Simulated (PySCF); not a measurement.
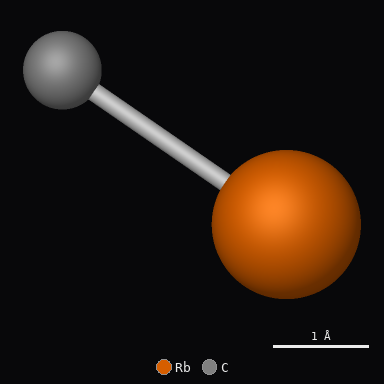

A diatomic species, drawn at its revPBE/def2-SVPD (UKS) bond length. State: charge −1, triplet. Singly occupied orbitals: π↑↑. Program: PySCF 2.14.0; Rb def2-SVPD with ECP28, C def2-SVPD; scalar-relativistic core potentials.

Give the equilibrium distance, the harmonic wavenumber and the dissociation energy to ground-configuration atoms with B2PLYP/def2-SVPD (UKS); CCSD(T)/def2-SVPD (ROHF); MP2/def2-SVPD (ROHF); PBE0/def2-SVPD (UKS); r2SCAN/def2-SVPD (UKS); r2SCANh/def2-SVPD (UKS); revPBE/def2-SVPD (UKS).

The species is CRb(-).

```tsv
level	r_e (Å)	ω_e (cm⁻¹)	D_e (eV)
B2PLYP/def2-SVPD (UKS)	2.850	263	1.85
CCSD(T)/def2-SVPD (ROHF)	2.851	273	1.73
MP2/def2-SVPD (ROHF)	2.863	242	0.38
PBE0/def2-SVPD (UKS)	2.829	265	1.95
r2SCAN/def2-SVPD (UKS)	2.851	259	1.95
r2SCANh/def2-SVPD (UKS)	2.844	263	1.91
revPBE/def2-SVPD (UKS)	2.887	238	2.06
```

The run warned: large T1 diagnostic. The determinant isn't a pure spin state (⟨S²⟩ up to 2.98).
